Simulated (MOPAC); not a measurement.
# PM3 run of C2H2FNS (SMILES FC1(S)C=N1)

Aim: the vertical ionisation energy of C2H2FNS at PM3, from 2 runs. 

Program for the calculation: MOPAC 23.2.5.

7 further runs of the same task are left out: 7 set aside as unsound or not needed.

## (1) The molecule

C2H2FNS has 7 atoms, charge 0, and is taken as a singlet. SMILES: `FC1(S)C=N1`. The shape was relaxed beforehand at PM3. This is one conformer, not always the lowest.

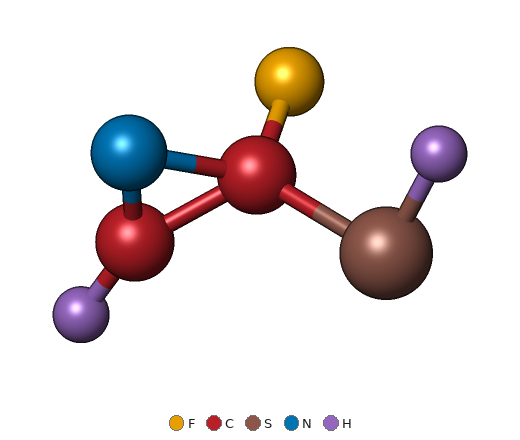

Viewed from a chosen angle; fluorine amber, carbon red, sulfur brown, nitrogen blue, hydrogen purple.

## (2) The harmonic vibrations at PM3

Contents of run.mop:

```
PM3 FORCE THERMO SINGLET THREADS=1 AUX(PRECISION=6)
frequencies of C2H2FNS
FC1(S)C=N1
F     -0.928183 +1    -1.370179 +1     0.151037 +1
C     -0.151997 +1    -0.257844 +1     0.089576 +1
S      0.415187 +1     0.430308 +1     1.676184 +1
C     -0.278725 +1     0.613252 +1    -1.098860 +1
N      0.717442 +1    -0.201556 +1    -1.151928 +1
H      1.027095 +1    -0.622014 +1     2.161339 +1
H     -0.804065 +1     1.398200 +1    -1.626581 +1
```

On the command line:

```bash
$ mopac run.mop
```

run.out:

```text
MOPAC v23.2.5
PM3 CALCULATION RESULTS
[...]
           Empirical Formula: C2 H2 N F S  =     7 atoms
      MOLECULAR POINT GROUP   :   C1
[...]
 DIPOLE           X         Y         Z       TOTAL
 POINT-CHG.     1.598    -0.006    -1.314     2.069
 HYBRID        -1.059    -0.216     0.183     1.096
 SUM            0.539    -0.223    -1.131     1.273
          GRADIENT NORM =   0.00478
[...]
          ZERO POINT ENERGY      22.085 KCAL/MOL
[...]
 FREQUENCY           145.80         S 3 -- H 6         +45.5% ( 99.3%)      0.0%
[...]
 FREQUENCY           290.28         C 2 -- C 4         +24.4% (158.5%)      0.0%
[...]
 FREQUENCY          1486.11         F 1 -- C 2         +35.1% ( 93.8%)     97.3%
[...]
 FREQUENCY          1691.11         S 3 -- H 6         +99.8% (100.0%)     99.8%
[...]
 FREQUENCY          1913.81         C 4 -- N 5         +47.3% ( 95.5%)    100.0%
[...]
 FREQUENCY          3182.89         C 4 -- H 7         +93.8% ( 99.7%)    100.0%
[...]
   TEMP. (K)   PARTITION FUNCTION   H.O.F.    ENTHALPY  HEAT CAPACITY ENTROPY
                                   KCAL/MOL   CAL/MOLE    CAL/K/MOL  CAL/K/MOL
 298.00  VIB.     0.4770D+01                  1502.0762    11.1887     8.1453
         ROT.     0.1079D+06                   888.2803     2.9808    26.0101
         INT.     0.5146D+06                  2390.3565    14.1696    34.1554
         TRA.     0.8407D+27                  1480.4672     4.9680    39.4380
         TOT.                       41.066    3870.8236    19.1376    73.5934
 200.00  VIB.     0.2165D+01                   590.4860     7.3122     4.4873
         ROT.     0.5931D+05                   596.1613     2.9808    24.8214
[...]
           FORCE CONSTANT IN CARTESIAN COORDINATES (Millidynes/A)
    ATOM   CHEMICAL       X               Y               Z
   NUMBER   SYMBOL  FORCE CONSTANT  FORCE CONSTANT  FORCE CONSTANT
      1       F        9.436978        1.012757        0.469061
      2       C       10.773544        7.998639        3.616771
      3       S        1.684686        3.015063        1.579680
      4       C        3.735707        6.213384       17.257991
      5       N        1.275916        2.781085       14.293550
      6       H        0.386281        0.640094        1.120158
      7       H        0.934836        1.738045        3.623423
[...]
 * JOB ENDED NORMALLY *
[...]
```

Wall time 0.06 s (1 thread of Intel Xeon 6975P-C (Granite Rapids), shared host).

## (3) The doublet cation: a single-point energy at PM3

Contents of mol.mop:

```
PM3 DOUBLET 1SCF DISP CHARGE=1 AUX(PRECISION=6) THREADS=1


F     -0.928183 +1    -1.370179 +1     0.151037 +1
C     -0.151997 +1    -0.257844 +1     0.089576 +1
S      0.415187 +1     0.430308 +1     1.676184 +1
C     -0.278725 +1     0.613252 +1    -1.098860 +1
N      0.717442 +1    -0.201556 +1    -1.151928 +1
H      1.027095 +1    -0.622014 +1     2.161339 +1
H     -0.804065 +1     1.398200 +1    -1.626581 +1
```

On the command line:

```bash
$ mopac mol.mop
```

mol.out:

```text
MOPAC v23.2.5
PM3 CALCULATION RESULTS

 *  PM3        - The PM3 Hamiltonian to be used
 *  DOUBLET    - SPIN STATE DEFINED AS A DOUBLET
 *
 *
 *
 *                 CHARGE ON SYSTEM = +1
 *
 *
 *
 *  1SCF       - DO 1 SCF AND THEN STOP
 *  THREADS=1  - MULTI-THREADING NOT USED
 *  AUX        - OUTPUT AUXILIARY INFORMATION
 *  DISP       - PRINT DISPERSION AND HYDROGEN BOND ENERGIES
PM3 DOUBLET 1SCF DISP CHARGE=1 AUX(PRECISION=6) THREADS=1

   ATOM   CHEMICAL          X               Y               Z
  NUMBER   SYMBOL      (ANGSTROMS)     (ANGSTROMS)     (ANGSTROMS)

     1       F         -0.92818300  *  -1.37017900  *   0.15103700  *
     2       C         -0.15199700  *  -0.25784400  *   0.08957600  *
     3       S          0.41518700  *   0.43030800  *   1.67618400  *
     4       C         -0.27872500  *   0.61325200  *  -1.09886000  *
     5       N          0.71744200  *  -0.20155600  *  -1.15192800  *
     6       H          1.02709500  *  -0.62201400  *   2.16133900  *
     7       H         -0.80406500  *   1.39820000  *  -1.62658100  *

          CARTESIAN COORDINATES

    NO.       ATOM           X           Y           Z

     1         F         -0.9282     -1.3702      0.1510
     2         C         -0.1520     -0.2578      0.0896
     3         S          0.4152      0.4303      1.6762
     4         C         -0.2787      0.6133     -1.0989
     5         N          0.7174     -0.2016     -1.1519
     6         H          1.0271     -0.6220      2.1613
     7         H         -0.8041      1.3982     -1.6266

           Empirical Formula: C2 H2 N F S  =     7 atoms

      MOLECULAR POINT GROUP   :   C1

 DOUBLET STATE CALCULATION

          UHF CALCULATION, NO. OF ALPHA ELECTRONS =   14
                           NO. OF BETA  ELECTRONS =   13

 -------------------------------------------------------------------------------
 PM3 DOUBLET 1SCF DISP CHARGE=1 AUX(PRECISION=6) THREADS=1

     1SCF WAS SPECIFIED, SO BFGS WAS NOT USED
     SCF FIELD WAS ACHIEVED

                              PM3 CALCULATION

          FINAL HEAT OF FORMATION =        263.66722 KCAL/MOL =    1103.18365 KJ/MOL

          TOTAL ENERGY            =     -24068.19766 KCAL/MOL = ELECTRONIC ENERGY + CORE-CORE REPULSION
          ENERGY OF ATOMS         =      24331.86488 KCAL/MOL
                              SUM =        263.66722 KCAL/MOL
          DISPERSION ENERGY       =          0.00000 KCAL/MOL
                              SUM =        263.66722 KCAL/MOL = FINAL HEAT OF FORMATION

          TOTAL ENERGY            =      -1043.69583 EV
          ELECTRONIC ENERGY       =      -2913.52057 EV
          CORE-CORE REPULSION     =       1869.82474 EV
          COSMO AREA              =        112.42 SQUARE ANGSTROMS
          COSMO VOLUME            =         99.35 CUBIC ANGSTROMS

          IONIZATION POTENTIAL    =         16.380979 EV
          ALPHA SOMO LUMO (EV)    =        -16.404 -7.523
          BETA  SOMO LUMO (EV)    =        -16.381 -9.307
          NO. OF ALPHA ELECTRONS  =         14
          NO. OF BETA  ELECTRONS  =         13
          MOLECULAR WEIGHT        =         91.1029         POINT GROUP:  C1

          MOLECULAR DIMENSIONS (Angstroms)

            Atom       Atom       Distance
            H     7    H     6     4.66720
            F     1    S     3     2.53006
            N     5    F     1     1.81591

          SCF CALCULATIONS        =          1

          WALL-CLOCK TIME         =      0.004 SECONDS
          COMPUTATION TIME        =      0.005 SECONDS

   ATOM   CHEMICAL          X               Y               Z
  NUMBER   SYMBOL      (ANGSTROMS)     (ANGSTROMS)     (ANGSTROMS)

     1       F         -0.92818300  *  -1.37017900  *   0.15103700  *
     2       C         -0.15199700  *  -0.25784400  *   0.08957600  *
     3       S          0.41518700  *   0.43030800  *   1.67618400  *
     4       C         -0.27872500  *   0.61325200  *  -1.09886000  *
     5       N          0.71744200  *  -0.20155600  *  -1.15192800  *
     6       H          1.02709500  *  -0.62201400  *   2.16133900  *
     7       H         -0.80406500  *   1.39820000  *  -1.62658100  *

                             CARTESIAN COORDINATES

   1    F       -0.928183000    -1.370179000     0.151037000
   2    C       -0.151997000    -0.257844000     0.089576000
   3    S        0.415187000     0.430308000     1.676184000
   4    C       -0.278725000     0.613252000    -1.098860000
   5    N        0.717442000    -0.201556000    -1.151928000
   6    H        1.027095000    -0.622014000     2.161339000
   7    H       -0.804065000     1.398200000    -1.626581000

           Empirical Formula: C2 H2 N F S  =     7 atoms

      MOLECULAR POINT GROUP   :   C1

          ALPHA EIGENVALUES
 -42.96975 -34.62981 -30.53678 -25.97518 -25.33696 -23.56567 -23.22204 -22.44730
 -20.72110 -19.92003 -19.09951 -18.85017 -17.58473 -16.40373  -7.52259  -6.14651
  -5.46003  -4.19277  -3.52364  -2.56817  -2.11605  -0.45002

           BETA EIGENVALUES
 -42.82527 -33.07250 -29.57321 -25.91559 -25.08152 -23.50711 -23.13427 -22.39812
 -20.21703 -19.44111 -18.05756 -17.31536 -16.38098  -9.30696  -6.82653  -5.70935
  -5.45155  -4.19527  -3.47788  -2.61134  -2.12770  -0.42810

              NET ATOMIC CHARGES AND DIPOLE CONTRIBUTIONS

  ATOM NO.   TYPE          CHARGE      No. of ELECS.   s-Pop       p-Pop
    1          F          -0.050352        7.0504     1.77124     5.27911
    2          C          -0.185492        4.1855     1.19789     2.98760
    3          S           0.884278        5.1157     1.85590     3.25982
    4          C           0.052549        3.9475     1.25371     2.69374
    5          N           0.026055        4.9739     1.74769     3.22625
    6          H           0.045119        0.9549     0.95488
    7          H           0.227843        0.7722     0.77216
 DIPOLE           X         Y         Z       TOTAL
 POINT-CHG.     1.444     4.441     3.747     5.987
 HYBRID        -0.525    -1.251     0.072     1.358
 SUM            0.920     3.191     3.818     5.060

          ATOMIC ORBITAL ELECTRON POPULATIONS

     Atom    s        px        py        pz
    1  F   1.77124   1.76148   1.54861   1.96902
    2  C   1.19789   1.10139   1.00358   0.88263
    3  S   1.85590   1.03422   1.21123   1.01437
    4  C   1.25371   0.92539   0.90085   0.86750
    5  N   1.74769   1.16952   1.10837   0.94836
    6  H   0.95488
    7  H   0.77216

                    (SZ)    =    0.500000
                    (S**2)  =    0.779094

          ATOMIC ORBITAL SPIN POPULATIONS

    Atom   Total    s     px     py     pz
         Atomic
    1  F -0.0008  0.000  0.002  0.000 -0.004
    2  C -0.1181 -0.023 -0.033 -0.006 -0.057
    3  S  1.1482  0.030  0.713  0.126  0.279
    4  C -0.0042 -0.001  0.000  0.003 -0.007
    5  N  0.0590 -0.007  0.006  0.002  0.057
    6  H -0.0892 -0.089
    7  H  0.0052  0.005

 *                    *
 * JOB ENDED NORMALLY *
 *                    *

 TOTAL JOB TIME:             0.00 SECONDS

 == MOPAC DONE ==
```

Run time: 0.02 s. Hardware: 1 thread of Intel Xeon 6975P-C (Granite Rapids), shared host.

## (4) Results

Level: PM3.

| quantity | value |
| --- | --- |
| run 2, PM3: heat of formation | 41.1 kcal/mol |
| run 2, PM3: lowest harmonic wavenumber | 146 cm⁻¹ |
| run 2, PM3: highest harmonic wavenumber | 3183 cm⁻¹ |
| run 2, PM3: zero-point energy | 92.4 kJ/mol |
| doublet cation: total energy | -38.35511 Eh |
| doublet cation: HOMO energy (over α and β) | -16.38 eV |
| doublet cation: LUMO energy (over α and β) | -9.31 eV |
| doublet cation: heat of formation | 263.7 kcal/mol |
| doublet cation: ⟨S²⟩ | 0.779 |
| vertical ionisation energy (to the doublet cation) | 9.653 eV |

In words: Removing an electron at fixed nuclei costs 9.65 eV (223 kcal/mol). All 15 modes (run 2, PM3) are real, so the shape is a minimum at this level.
